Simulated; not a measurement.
**Nb2CrB2: geometry relaxation (part 1 of 2)**

Nb2CrB2 (Pmmm, 5 atoms in the cell), computed with DFT PBE, scalar-relativistic, plane waves, PAW, spin-polarised.

The structure was made by a generator, so it may or may not be a known phase. Figures and captions count atoms from 1; the log counts them from 0 in places.

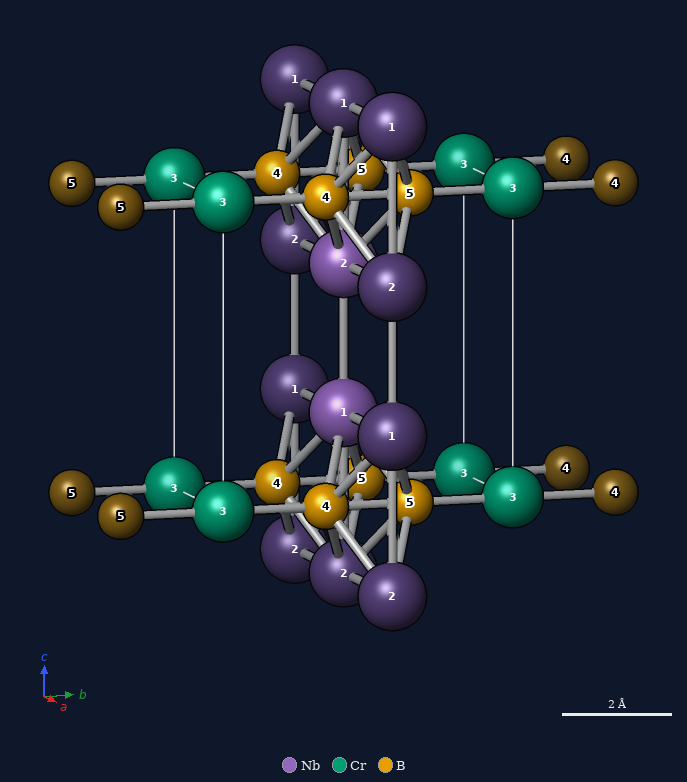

**Figure 1.** The structure as given in the input (ball-and-stick view of the cell of the calculation, seen slightly off an axis; neighbours outside the cell are drawn fainter; atoms are numbered from 1 in the order of the input). An atom can appear more than once, as a periodic image.

Results in brief

| quantity | value |
| --- | --- |
| outcome | converged |
| space group (tolerance 0.01 Å) | Pmmm (47) |
| electrons treated | 46 |
| free energy | −12789.5626 eV |
| Fermi energy | 9.044 eV |
| gap on the k-point mesh | none (metallic) |
| net moment of the cell | −2.85 μB |
| integrated absolute moment | 3.43 μB |
| pressure | −0.01 GPa |
| final volume | 95.64 Å³ |
| largest force (length of the vector) at the end | 0.009 eV/Å |
| final cell | a = 2.966 Å, b = 5.604 Å, c = 5.755 Å, α = 90.00°, β = 90.00°, γ = 90.00° |
| hardware | 1 thread of AMD EPYC (Zen 3), 189 GiB of memory available, shared host |
| wall time | 10 min |
| peak memory | 0.96 GiB |

Input
```yaml
crystal:
  lattice:
    - [2.9736757168, 0.0, 0.0]
    - [0.0, 5.6031947478, 0.0]
    - [0.0, 0.0, 5.7731810888]
  atoms:
    - { symbol: Nb, position: [0.5, 0.5, 0.2590950163] }
    - { symbol: Nb, position: [0.5, 0.5, 0.7409049837] }
    - { symbol: Cr, position: [0.0, 0.0, 0.0], spin: -2.48 }
    - { symbol: B, position: [0.0, 0.3535978579, 0.0] }
    - { symbol: B, position: [0.0, 0.6464021421, 0.0] }
basis:
  ecutwfc: 420
kpoints:
  mp_grid: { grid: [12, 8, 8] }
hamiltonian:
  xc: pbe
scf:
  occupations: { method: gaussian, width: 0.1 }
output:
  forces: true
  stress: true
  eigenvalues: true
  populations: true
  write_density: true
  write_potential: true
  elf: true
  volumetric_format: npy
magnetization:
  spin_polarized: true
relax:
  adjacent_minimum: "off"
  f_tol: 0.01
  max_steps: 80
  cell: { stress_tol: 0.05 }
```

Command:
```bash
dft run input.yaml --threads 1 --pin off --max-ram 2560MiB --backend cpu --events-out ev --progress --plain --runs-dir out
```

The program's output
```
Engine: dft, x86_64-unknown-linux-gnu
Pseudopotentials: kind: paw
Pseudopotential: Nb, paw, valence charge 13, recommended cutoff 420 eV (normal), Nb.paw
Pseudopotential: Cr, paw, valence charge 14, recommended cutoff 420 eV (normal), Cr.paw
Pseudopotential: B, paw, valence charge 3, recommended cutoff 420 eV (normal), B.paw
Functional definition: PBE
  parameter kappa = 0.804
  parameter beta = 0.06672455060314922
  exchange = pbe_x(kappa = kappa, mu = beta*pi^2/3)
  correlation = pbe_c(beta = beta)
Crystal: 5 atoms, lattice volume = 96.193 Å³
Basis set: ecut = 420 eV, 1873 PW (Γ), exchange–correlation on 40×80×80 points (8 copies of the dense FFT grid, shifted against one another)
Bands: 30, of which v1, the nominal top of the filled ones, is band 23 counted from 1 (22 counted from 0)
Symmetry: 8 space group operations
Space group: Pmmm (ITA 47), of the structure as read, at distance tolerance 4.6e-5 Å
Magnetic group: BNS 47.249 (UNI 347), of the structure as read, at distance tolerance 4.6e-5 Å
k-points: 175 of 768
Non-local potential: Nb, projectors of the file, l = 0: 3, l = 1: 2, l = 2: 2, l = 3: 1
Non-local potential: Cr, projectors of the file, l = 0: 3, l = 1: 2, l = 2: 3, l = 3: 1
Non-local potential: B, projectors of the file, l = 0: 2, l = 1: 2, l = 2: 1
PAW form: soft (Blöchl's): semilocal exchange-correlation on the pseudo side does not see the compensation charge
PAW one-centre angular grid: Nb, 590 points (default); XC on 64 Gauss nodes
PAW one-centre angular grid: Cr, 590 points (default); XC on 64 Gauss nodes
PAW one-centre angular grid: B, 110 points (default); XC on 64 Gauss nodes
Initial density: superposition of atomic densities (chi_scale 0.1, normalization cell)
Starting moments: Σ|m| = 2.48 μB on 1 of 5 sites
Initial wavefunctions: pseudopotential atomic-orbital guess
Functional: x = pbe(κ = 0.804, μ = 0.2195149727645171), c = pbe(β = 0.06672455060314922)
SCF iter   1: F=—  HF=-12799.144992 eV  |F-HF|=—  |Δ(HF+E_count)|=         —  Δρ=7.84e-2 (↑7.83e-2 ↓7.84e-2)  dr2=5.06e1  dr2_m=8.41e-2  M=-2.466 μB ∫|m|=2.696 μB  β_m=0.30  ethr=3.10e-3  ⟨swp⟩=6.1  Hψ=42193  notcnv=0
Mixer restart at iter 1: flushing history
preconditioner: auto → Kerker (q_TF=auto, 2.413 Å⁻¹)  [metal: Δε(μ)=0.000 eV  Ē_g=6.038 eV  σ=0.100 eV  W_gap=0.00  n_scr=22 (ndim 8)  ℏωp=17.8 eV  f_vac=0.081  D(μ)=6.21/eV (n_scr^D=70)]
spin=Collinear: Kerker preconditioning applied to the charge; magnetization (m = ρ↑ − ρ↓) channel mixes plain (no charge-response kernel on spin).
SCF iter   2: F=—  HF=-12792.918644 eV  |F-HF|=—  |Δ(HF+E_count)|=    6.23e0  Δρ=4.52e-2 (↑4.52e-2 ↓3.78e-2)  dr2=1.66e1  dr2_m=1.12e-1  M=-2.533 μB ∫|m|=2.808 μB  β_m=0.45  ethr=3.10e-3  ⟨swp⟩=3.1  Hψ=26257  notcnv=0  defer=411
SCF iter   3: F=—  HF=-12789.713276 eV  |F-HF|=—  |Δ(HF+E_count)|=    3.21e0  Δρ=1.46e-2 (↑1.46e-2 ↓1.10e-2)  dr2=1.32e0  dr2_m=4.00e-2  M=-2.599 μB ∫|m|=2.944 μB  β_m=0.50  ethr=3.10e-3  ⟨swp⟩=3.3  Hψ=24707  notcnv=0  defer=393
SCF iter   4: F=—  HF=-12789.523223 eV  |F-HF|=—  |Δ(HF+E_count)|=   1.90e-1  Δρ=1.25e-2 (↑6.72e-3 ↓1.25e-2)  dr2=3.53e-1  dr2_m=3.87e-2  M=-2.660 μB ∫|m|=3.064 μB  β_m=0.65  ethr=2.88e-3  ⟨swp⟩=2.2  Hψ=15037  notcnv=0  defer=377
SCF iter   5: F=—  HF=-12789.549269 eV  |F-HF|=—  |Δ(HF+E_count)|=   2.60e-2  Δρ=6.61e-3 (↑2.08e-3 ↓6.61e-3)  dr2=1.37e-1  dr2_m=8.62e-3  M=-2.736 μB ∫|m|=3.214 μB  β_m=0.82  ethr=7.66e-4  ⟨swp⟩=2.6  Hψ=16686  notcnv=0  defer=394
SCF iter   6: F=—  HF=-12789.560796 eV  |F-HF|=—  |Δ(HF+E_count)|=         —  Δρ=3.64e-3 (↑3.35e-3 ↓3.64e-3)  dr2=2.10e-2  dr2_m=9.05e-3  M=-2.870 μB ∫|m|=3.413 μB  β_m=0.82  ethr=2.97e-4  ⟨swp⟩=2.5  Hψ=15904  notcnv=0  defer=391
Mixer restart at iter 6: flushing history
SCF iter   7: F=—  HF=-12789.558645 eV  |F-HF|=—  |Δ(HF+E_count)|=   2.15e-3  Δρ=1.84e-3 (↑1.49e-3 ↓1.84e-3)  dr2=1.74e-2  dr2_m=1.47e-4  M=-2.853 μB ∫|m|=3.405 μB  β_m=0.82  ethr=4.57e-5  ⟨swp⟩=2.3  Hψ=18722  notcnv=0  defer=426
SCF iter   8: F=—  HF=-12789.560694 eV  |F-HF|=—  |Δ(HF+E_count)|=   2.05e-3  Δρ=2.60e-3 (↑6.34e-4 ↓2.60e-3)  dr2=8.91e-3  dr2_m=1.64e-3  M=-2.882 μB ∫|m|=3.441 μB  β_m=0.71  ethr=3.79e-5  ⟨swp⟩=2.1  Hψ=19447  notcnv=0  defer=427
SCF iter   9: F=—  HF=-12789.559763 eV  |F-HF|=—  |Δ(HF+E_count)|=   9.31e-4  Δρ=3.81e-4 (↑3.46e-4 ↓3.81e-4)  dr2=2.02e-3  dr2_m=1.98e-5  M=-2.868 μB ∫|m|=3.433 μB  β_m=0.86  ethr=1.94e-5  ⟨swp⟩=2.0  Hψ=18840  notcnv=0  defer=381
SCF iter  10: F=—  HF=-12789.560036 eV  |F-HF|=—  |Δ(HF+E_count)|=   2.73e-4  Δρ=3.23e-4 (↑3.23e-4 ↓2.84e-4)  dr2=1.05e-3  dr2_m=3.08e-6  M=-2.869 μB ∫|m|=3.439 μB  β_m=0.93  ethr=4.38e-6  ⟨swp⟩=2.0  Hψ=12206  notcnv=0  defer=383
SCF iter  11: F=—  HF=-12789.560140 eV  |F-HF|=—  |Δ(HF+E_count)|=   1.04e-4  Δρ=1.78e-4 (↑1.09e-4 ↓1.78e-4)  dr2=1.46e-4  dr2_m=3.01e-6  M=-2.864 μB ∫|m|=3.436 μB  β_m=0.96  ethr=2.27e-6  ⟨swp⟩=2.0  Hψ=13052  notcnv=0  defer=384
SCF iter  12: F=—  HF=-12789.560242 eV  |F-HF|=—  |Δ(HF+E_count)|=   1.02e-4  Δρ=3.06e-4 (↑4.52e-5 ↓3.06e-4)  dr2=1.27e-4  dr2_m=1.79e-5  M=-2.862 μB ∫|m|=3.433 μB  β_m=0.98  ethr=3.18e-7  ⟨swp⟩=2.0  Hψ=13588  notcnv=0  defer=388
SCF iter  13: F=—  HF=-12789.560251 eV  |F-HF|=—  |Δ(HF+E_count)|=   8.24e-6  Δρ=1.52e-5 (↑1.52e-5 ↓1.31e-5)  dr2=1.06e-6  dr2_m=3.13e-8  M=-2.863 μB ∫|m|=3.434 μB  β_m=0.99  ethr=2.75e-7  ⟨swp⟩=2.0  Hψ=13659  notcnv=0  defer=384
SCF iter  14: F=—  HF=-12789.560321 eV  |F-HF|=—  |Δ(HF+E_count)|=   7.06e-5  Δρ=6.11e-6 (↑3.90e-6 ↓6.11e-6)  dr2=1.25e-7  dr2_m=7.32e-9  M=-2.863 μB ∫|m|=3.433 μB  β_m=1.00  ethr=2.31e-9  ⟨swp⟩=2.3  Hψ=16027  notcnv=0  defer=384
iter 15 did not close the SCF: its close was put off until two iterations running show no level that it waits for move by more than its bar (scf_convergence_deferred on its scf_iter line)
SCF iter  15: F=-12789.560321 eV  HF=-12789.560321 eV  |F-HF|=1.50e-8  |Δ(HF+E_count)|=   6.84e-8  Δρ=2.82e-6 (↑1.27e-6 ↓2.82e-6)  dr2=2.54e-8  dr2_m=9.46e-10  M=-2.863 μB ∫|m|=3.433 μB  β_m=1.00  ethr=2.17e-10  ⟨swp⟩=11.8  Hψ=72890  notcnv=0
iter 16 did not close the SCF: its close was put off until two iterations running show no level that it waits for move by more than its bar (scf_convergence_deferred on its scf_iter line)
SCF iter  16: F=-12789.560321 eV  HF=-12789.560321 eV  |F-HF|=3.03e-9  |Δ(HF+E_count)|=   5.50e-9  Δρ=1.15e-6 (↑5.38e-7 ↓1.15e-6)  dr2=4.25e-9  dr2_m=1.42e-10  M=-2.863 μB ∫|m|=3.433 μB  β_m=1.00  ethr=5.51e-11  ⟨swp⟩=6.0  Hψ=54448  notcnv=0
SCF iter  17: F=-12789.560321 eV  HF=-12789.560321 eV  |F-HF|=5.82e-11  |Δ(HF+E_count)|=  5.68e-10  Δρ=9.44e-8 (↑9.44e-8 ↓8.99e-8)  dr2=4.48e-11  dr2_m=9.24e-13  M=-2.863 μB ∫|m|=3.433 μB  ethr=9.25e-12  ⟨swp⟩=5.4  Hψ=49074  notcnv=0
the search or the solves at the SCF's close seem to have found levels that the self-consistency loop had missed (the run counts 1). By its estimate they hold under 1e-12 electrons; where the run keeps them, the occupations were computed again with them
SCF 1 converged in 17 iterations: F = -12789.560321 eV  dr2 = 4.48e-11
  greatest PAW one-centre occupation: 1.000 electrons in one spin orbital (limit 2), on the Cr atom at site 2 (counted from 0), in its partial waves of l = 0
relax step   1: F+E_penalty+E_count = -12789.56032115 eV  Δ(F+E_penalty+E_count) = +0.000e0 eV  max|allowed force component| = 1.470e-1 eV/Å  Δτ_max = 0.0000 Å  P = -0.057 GPa  Ω = 96.193 Å³  (17 SCF iters, accepted)
Crystal: 5 atoms, lattice volume = 95.302 Å³
Basis set: ecut = 420 eV, 1861 PW (Γ), exchange–correlation on 40×80×80 points (8 copies of the dense FFT grid, shifted against one another)
Initial density: handed on by an earlier stage of this run
Starting moments: Σ|m| = 2.48 μB on 1 of 5 sites; this step starts from the density that it was given
Initial wavefunctions: those handed on with the density
iter 1 solved again at ethr=8.10e-6 eV; its pass at ethr=3.10e-3 eV (dr2=3.72e-3 eV) is discarded
SCF iter   1: F=—  HF=-12789.562762 eV  |F-HF|=—  |Δ(HF+E_count)|=         —  Δρ=1.08e-3 (↑8.36e-4 ↓1.08e-3)  dr2=3.81e-3  dr2_m=2.08e-4  M=-2.844 μB ∫|m|=3.420 μB  β_m=0.65  ethr=8.10e-6  ⟨swp⟩=2.0  Hψ=54202  notcnv=0
preconditioner: auto → none  [metal: Δε(μ)=0.001 eV  Ē_g=4.513 eV  σ=0.100 eV  W_gap=0.01  n_scr=8 (ndim 8)  ℏωp=17.8 eV  f_vac=0.095  D(μ)=4.00/eV (n_scr^D=38)]
SCF iter   2: F=—  HF=-12789.564000 eV  |F-HF|=—  |Δ(HF+E_count)|=   1.24e-3  Δρ=1.19e-3 (↑1.19e-3 ↓1.17e-3)  dr2=1.76e-2  dr2_m=2.77e-5  M=-2.837 μB ∫|m|=3.418 μB  β_m=0.24  ethr=8.10e-6  ⟨swp⟩=2.6  Hψ=20378  notcnv=0  defer=2  recentre
SCF iter   3: F=—  HF=-12789.562337 eV  |F-HF|=—  |Δ(HF+E_count)|=   1.66e-3  Δρ=5.62e-4 (↑4.95e-4 ↓5.62e-4)  dr2=5.01e-4  dr2_m=8.38e-5  M=-2.841 μB ∫|m|=3.420 μB  β_m=0.39  ethr=8.10e-6  ⟨swp⟩=2.0  Hψ=14665  notcnv=0  defer=1
SCF iter   4: F=—  HF=-12789.562317 eV  |F-HF|=—  |Δ(HF+E_count)|=   2.02e-5  Δρ=1.18e-4 (↑1.18e-4 ↓1.03e-4)  dr2=5.31e-5  dr2_m=2.46e-6  M=-2.838 μB ∫|m|=3.421 μB  β_m=0.50  ethr=1.09e-6  ⟨swp⟩=2.4  Hψ=16560  notcnv=0  defer=1
SCF iter   5: F=—  HF=-12789.562348 eV  |F-HF|=—  |Δ(HF+E_count)|=   3.15e-5  Δρ=1.08e-4 (↑3.66e-5 ↓1.08e-4)  dr2=1.85e-5  dr2_m=2.71e-6  M=-2.837 μB ∫|m|=3.421 μB  β_m=0.41  ethr=1.15e-7  ⟨swp⟩=2.2  Hψ=17686  notcnv=0  defer=1
SCF iter   6: F=—  HF=-12789.562343 eV  |F-HF|=—  |Δ(HF+E_count)|=   4.92e-6  Δρ=2.85e-5 (↑2.53e-5 ↓2.85e-5)  dr2=1.08e-6  dr2_m=4.62e-7  M=-2.837 μB ∫|m|=3.421 μB  β_m=0.48  ethr=4.03e-8  ⟨swp⟩=2.0  Hψ=14228  notcnv=0  defer=1
SCF iter   7: F=—  HF=-12789.562344 eV  |F-HF|=—  |Δ(HF+E_count)|=   1.23e-6  Δρ=1.70e-5 (↑1.29e-5 ↓1.70e-5)  dr2=1.83e-7  dr2_m=1.68e-7  M=-2.837 μB ∫|m|=3.422 μB  β_m=0.63  ethr=2.34e-9  ⟨swp⟩=2.0  Hψ=15558  notcnv=0  defer=1
SCF iter   8: F=—  HF=-12789.562345 eV  |F-HF|=—  |Δ(HF+E_count)|=   9.71e-7  Δρ=1.45e-5 (↑6.43e-6 ↓1.45e-5)  dr2=5.17e-7  dr2_m=6.26e-8  M=-2.837 μB ∫|m|=3.422 μB  β_m=0.60  ethr=3.98e-10  ⟨swp⟩=2.4  Hψ=16985  notcnv=0  defer=1
SCF iter   9: F=—  HF=-12789.562346 eV  |F-HF|=—  |Δ(HF+E_count)|=   6.31e-7  Δρ=1.11e-5 (↑4.69e-6 ↓1.11e-5)  dr2=7.64e-8  dr2_m=4.89e-8  M=-2.837 μB ∫|m|=3.423 μB  β_m=0.67  ethr=3.98e-10  ⟨swp⟩=2.9  Hψ=20353  notcnv=0  defer=1
SCF iter  10: F=—  HF=-12789.562346 eV  |F-HF|=—  |Δ(HF+E_count)|=   1.40e-7  Δρ=1.51e-5 (↑3.24e-6 ↓1.51e-5)  dr2=5.98e-7  dr2_m=3.41e-8  M=-2.837 μB ∫|m|=3.423 μB  β_m=0.79  ethr=1.66e-10  ⟨swp⟩=2.1  Hψ=17661  notcnv=0  defer=1
SCF iter  11: F=-12789.562346 eV  HF=-12789.562346 eV  |F-HF|=2.19e-8  |Δ(HF+E_count)|=   2.81e-8  Δρ=2.97e-6 (↑7.26e-7 ↓2.97e-6)  dr2=2.31e-8  dr2_m=1.32e-9  M=-2.837 μB ∫|m|=3.423 μB  ethr=1.66e-10  ⟨swp⟩=6.5  Hψ=59472  notcnv=0
SCF 2 converged in 11 iterations: F = -12789.562346 eV  dr2 = 2.31e-8
relax step   2: F+E_penalty+E_count = -12789.56234606 eV  Δ(F+E_penalty+E_count) = -2.025e-3 eV  max|allowed force component| = 4.737e-2 eV/Å  Δτ_max = 0.0174 Å  P = +0.263 GPa  Ω = 95.302 Å³  energy of the carried Pulay correction = +3.878e-4 eV  (11 SCF iters, dr2 threshold 5.00e-7 eV, accepted)
Crystal: 5 atoms, lattice volume = 95.717 Å³
iter 1 solved again at ethr=9.91e-7 eV; its pass at ethr=3.10e-3 eV (dr2=4.56e-4 eV) is discarded
SCF iter   1: F=—  HF=-12789.562807 eV  |F-HF|=—  |Δ(HF+E_count)|=         —  Δρ=4.15e-4 (↑2.28e-4 ↓4.15e-4)  dr2=4.70e-4  dr2_m=4.03e-5  M=-2.845 μB ∫|m|=3.430 μB  β_m=0.65  ethr=9.91e-7  ⟨swp⟩=3.0  Hψ=55156  notcnv=0
preconditioner: auto → none  [metal: Δε(μ)=0.002 eV  Ē_g=4.503 eV  σ=0.100 eV  W_gap=0.01  n_scr=8 (ndim 8)  ℏωp=17.8 eV  f_vac=0.096  D(μ)=3.97/eV (n_scr^D=38)]
SCF iter   2: F=—  HF=-12789.562783 eV  |F-HF|=—  |Δ(HF+E_count)|=   2.41e-5  Δρ=3.60e-4 (↑3.60e-4 ↓3.54e-4)  dr2=9.44e-4  dr2_m=3.62e-6  M=-2.848 μB ∫|m|=3.430 μB  β_m=0.27  ethr=9.91e-7  ⟨swp⟩=2.4  Hψ=18471  notcnv=0
SCF iter   3: F=—  HF=-12789.562727 eV  |F-HF|=—  |Δ(HF+E_count)|=   5.58e-5  Δρ=1.64e-4 (↑1.64e-4 ↓9.40e-5)  dr2=3.20e-5  dr2_m=7.32e-6  M=-2.847 μB ∫|m|=3.430 μB  β_m=0.48  ethr=9.91e-7  ⟨swp⟩=2.0  Hψ=14360  notcnv=0
SCF iter   4: F=—  HF=-12789.562753 eV  |F-HF|=—  |Δ(HF+E_count)|=   2.55e-5  Δρ=1.03e-4 (↑8.52e-5 ↓1.03e-4)  dr2=8.55e-5  dr2_m=1.95e-6  M=-2.847 μB ∫|m|=3.429 μB  β_m=0.48  ethr=6.96e-8  ⟨swp⟩=2.4  Hψ=17790  notcnv=0
SCF iter   5: F=—  HF=-12789.562742 eV  |F-HF|=—  |Δ(HF+E_count)|=   1.13e-5  Δρ=1.87e-5 (↑1.82e-5 ↓1.87e-5)  dr2=7.34e-7  dr2_m=2.12e-7  M=-2.848 μB ∫|m|=3.429 μB  β_m=0.49  ethr=6.96e-8  ⟨swp⟩=2.0  Hψ=14410  notcnv=0
SCF iter   6: F=—  HF=-12789.562742 eV  |F-HF|=—  |Δ(HF+E_count)|=   7.37e-7  Δρ=1.16e-5 (↑9.73e-6 ↓1.16e-5)  dr2=1.83e-7  dr2_m=8.45e-8  M=-2.848 μB ∫|m|=3.429 μB  β_m=0.64  ethr=1.60e-9  ⟨swp⟩=2.0  Hψ=14211  notcnv=0
SCF iter   7: F=—  HF=-12789.562743 eV  |F-HF|=—  |Δ(HF+E_count)|=   5.01e-7  Δρ=8.90e-6 (↑5.71e-6 ↓8.90e-6)  dr2=6.11e-8  dr2_m=3.66e-8  M=-2.849 μB ∫|m|=3.429 μB  β_m=0.64  ethr=3.98e-10  ⟨swp⟩=2.2  Hψ=16386  notcnv=0
SCF iter   8: F=-12789.562743 eV  HF=-12789.562743 eV  |F-HF|=3.98e-7  |Δ(HF+E_count)|=   1.72e-7  Δρ=1.23e-5 (↑2.37e-6 ↓1.23e-5)  dr2=4.29e-7  dr2_m=2.53e-8  M=-2.849 μB ∫|m|=3.428 μB  ethr=1.33e-10  ⟨swp⟩=6.7  Hψ=63405  notcnv=0
the search or the solves at the SCF's close seem to have found levels that the self-consistency loop had missed (the run counts 1). By its estimate they hold under 1e-12 electrons; where the run keeps them, the occupations were computed again with them
SCF 3 converged in 8 iterations: F = -12789.562743 eV  dr2 = 4.29e-7
relax step   3: F+E_penalty+E_count = -12789.56274265 eV  Δ(F+E_penalty+E_count) = -3.966e-4 eV  max|allowed force component| = 2.164e-2 eV/Å  Δτ_max = 0.0034 Å  P = -0.098 GPa  Ω = 95.717 Å³  energy of the carried Pulay correction = +2.069e-4 eV  (8 SCF iters, dr2 threshold 5.00e-7 eV, accepted)
Crystal: 5 atoms, lattice volume = 95.644 Å³
Basis set: ecut = 420 eV, 1869 PW (Γ), exchange–correlation on 40×80×80 points (8 copies of the dense FFT grid, shifted against one another)
iter 1 solved again at ethr=1.64e-7 eV; its pass at ethr=3.10e-3 eV (dr2=7.52e-5 eV) is discarded
```
